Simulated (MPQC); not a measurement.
# GaH3 (SMILES [H][Ga]([H])[H]), step by step

Aim: the energy (singlet GaH3, MP2/cc-pVDZ), then the energy (singlet GaH3, MP2/aug-cc-pVDZ), then the energy (singlet GaH3, MP2/aug-cc-pVTZ), then a single-point energy (doublet Ga, ZAPT2/aug-cc-pVTZ) of GaH3 and its partners. 

The results are computed with MPQC 2.3.1.

**1. The system as given**

GaH3: 4 atoms, total charge 0, spin state singlet. SMILES: `[H][Ga]([H])[H]`. Geometry: a GFN2-xTB relaxation, a rough one for these elements and not checked as a minimum.

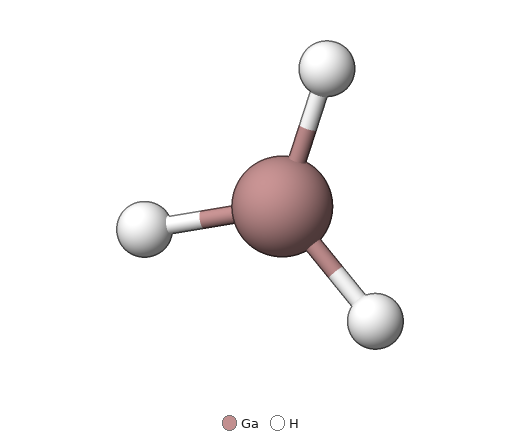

The structure, seen from a chosen angle (gallium pink, hydrogen white).

**2. The energy at MP2/cc-pVDZ (run 1)**

run.in reads:

```
molecule<Molecule>: (
  symmetry = c1
  unit = angstrom
  { atoms geometry } = {
    Ga [ -0.000160 0.000060 0.001280 ]
    H  [ 1.566090 -0.029140 0.013370 ]
    H  [ -0.757820 1.371010 -0.018620 ]
    H  [ -0.808110 -1.341930 0.003970 ]
  }
)
basis<GaussianBasisSet>: (
  name = "cc-pVDZ"
  molecule = $:molecule
  basisdir = "."
  puream = yes
)
mpqc: (
  checkpoint = no
  savestate = no
  restart = no
  do_energy = yes
  do_gradient = no
  optimize = no
  mole<MBPT2>: (
    molecule = $:molecule
    basis = $:basis
    memory = 1000000000
    method = mp
    nfzc = 9
    reference<CLHF>: (
      molecule = $:molecule
      basis = $:basis
      total_charge = 0
      memory = 1000000000
      print_evals = yes
      maxiter = 70
      value_accuracy = 1e-08
      guess_wavefunction<ExtendedHuckelWfn>: (
        molecule = $:molecule
        total_charge = 0
        multiplicity = 1
        basis<GaussianBasisSet>: (
          name = "STO-3G"
          molecule = $:molecule
        )
      )
    )
  )
)
```

The basis set cc-pVDZ is read from a file made from the Basis Set Exchange's data (not shown).

Launch:

```
$ mpqc run.in > run.out
```

What it wrote:

```text
MPQC: Massively Parallel Quantum Chemistry
[...]
  CLSCF::init: total charge = 0
[...]
  nbasis = 42
[...]
  iter     1 energy = -1760.3596399292 delta = 4.43940e-01
[...]
  LUMO is    18   A =   0.034492
  total scf energy = -1924.9282537819
[...]
  MP2 correlation energy [au]:         -0.096552456674
  MP2 energy [au]:                   -1925.024806238575
Value of the MolecularEnergy: -1925.0248062386
[...]
        symmetry = c1
[...]
```

Run time: 6.6 s. Hardware: 1 thread of Arm Neoverse V2, shared host; peak memory 0.081 GiB.

**3. A single-point energy at MP2/aug-cc-pVDZ (run 2)**

run.in, as its differences from that of step 2:

```diff
@@ -11,3 +11,3 @@
 basis<GaussianBasisSet>: (
-  name = "cc-pVDZ"
+  name = "aug-cc-pVDZ"
   molecule = $:molecule
```

The basis set aug-cc-pVDZ is read from a file made from the Basis Set Exchange's data (not shown).

Launch:

```
$ mpqc run.in > run.out
```

What it wrote:

```text
MPQC: Massively Parallel Quantum Chemistry
[...]
  CLSCF::init: total charge = 0
[...]
  nbasis = 63
[...]
  iter     1 energy = -1760.4138977072 delta = 2.92854e-01
[...]
  LUMO is    18   A =   0.014626
  total scf energy = -1924.9291255271
[...]
  MP2 correlation energy [au]:         -0.104383021116
  MP2 energy [au]:                   -1925.033508548214
Value of the MolecularEnergy: -1925.0335085482
[...]
        symmetry = c1
[...]
```

Run time: 11 s. Hardware: 1 thread of Arm Neoverse V2, shared host; peak memory 0.17 GiB.

**4. A single-point energy at MP2/aug-cc-pVTZ (run 3)**

run.in, as its differences from that of step 3:

```diff
@@ -11,3 +11,3 @@
 basis<GaussianBasisSet>: (
-  name = "aug-cc-pVDZ"
+  name = "aug-cc-pVTZ"
   molecule = $:molecule
```

The basis set aug-cc-pVTZ is read from a file made from the Basis Set Exchange's data (not shown).

Launch:

```
$ mpqc run.in > run.out
```

What it wrote:

```text
MPQC: Massively Parallel Quantum Chemistry
[...]
  CLSCF::init: total charge = 0
[...]
  nbasis = 128
[...]
  iter     1 energy = -1760.9945515577 delta = 2.87954e-01
[...]
  LUMO is    18   A =   0.016479
  total scf energy = -1925.0015714205
[...]
  MP2 correlation energy [au]:         -0.185636136624
  MP2 energy [au]:                   -1925.187207557092
Value of the MolecularEnergy: -1925.1872075571
[...]
        symmetry = c1
[...]
```

It took 89 s on 1 thread of Arm Neoverse V2, shared host; peak memory 0.53 GiB.

**5. The Ga atom: a single-point energy at ZAPT2/aug-cc-pVTZ (run 4)**

run.in, as its differences from that of step 4:

```diff
@@ -4,6 +4,3 @@
   { atoms geometry } = {
-    Ga [ -0.000160 0.000060 0.001280 ]
-    H  [ 1.566090 -0.029140 0.013370 ]
-    H  [ -0.757820 1.371010 -0.018620 ]
-    H  [ -0.808110 -1.341930 0.003970 ]
+    Ga [ 0.000000 0.000000 0.000000 ]
   }
@@ -27,5 +24,5 @@
     memory = 1000000000
-    method = mp
+    method = zapt
     nfzc = 9
-    reference<CLHF>: (
+    reference<HSOSHF>: (
       molecule = $:molecule
@@ -33,2 +30,3 @@
       total_charge = 0
+      multiplicity = 2
       memory = 1000000000
@@ -40,3 +38,3 @@
         total_charge = 0
-        multiplicity = 1
+        multiplicity = 2
         basis<GaussianBasisSet>: (
```

The basis set aug-cc-pVTZ is read from a file made from the Basis Set Exchange's data (not shown).

Launch:

```
$ mpqc run.in > run.out
```

What it wrote:

```text
MPQC: Massively Parallel Quantum Chemistry
[...]
  HSOSSCF::init: total charge = 0
[...]
   npass  rest  nbasis  nshell  nfuncmax  ndocc  nsocc  nvir  nfzc  nfzv
[...]
  iter     1 energy = -1726.0881961820 delta = 2.41176e-01
[...]
  LUMO is    17   A =   0.015446
  total scf energy = -1923.2588688035
[...]
Value of the MolecularEnergy: -1923.3670788461
[...]
        symmetry = c1
[...]
```

It took 29 s on 1 thread of Arm Neoverse V2, shared host; peak memory 0.4 GiB.

**6. All runs side by side**

```tsv
run	level	partner	energy (Eh)	HOMO energy (eV)	LUMO energy (eV)	HOMO–LUMO gap (eV)	wall time
1	MP2/cc-pVDZ	base	-1925.024806	-11.63	0.94	12.57	6.6 s
2	MP2/aug-cc-pVDZ	base	-1925.033509	-11.64	0.40	12.04	11 s
3	MP2/aug-cc-pVTZ	base	-1925.187208	-11.66	0.45	12.11	89 s
4	ZAPT2/aug-cc-pVTZ	atoms	-1923.367079	–	–	–	29 s
```

**7. Outcome**

| quantity | value |
| --- | --- |
| Ga atom: total energy | -1923.36708 Eh |
| Ga atom: correlation energy (9 core orbitals frozen) | -108.2 mEh |

All runs together took 2.3 min, the longest 89 s.
